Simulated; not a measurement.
# How the atoms of BeH₂ vibrate

BeH₂, tetragonal, space group P4₂/nmc (No. 137). Drawn are two of the zone-centre modes. The arrows give direction and relative size of each atom's displacement. Modes computed with PBEsol by linear response, at the computed lattice constants.

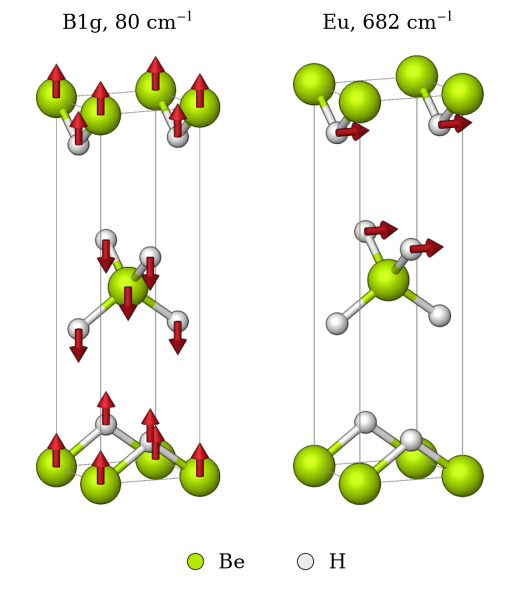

- The B1g mode at 80 cm⁻¹: Be has 82 % of the kinetic energy.
- The Eu mode at 682 cm⁻¹ is twofold, so the motion can also point elsewhere; in it H has 89 % of the kinetic energy. It absorbs infrared light.

This is a hypothetical crystal: its structure was drawn up for calculations, not measured.

Run time: 56 s on 4 threads of Arm Neoverse V2, shared host (DFPT phonons and Raman tensors, PBEsol, BeH2, 6 atoms, k-mesh 12×12×8, cutoff 420 eV).
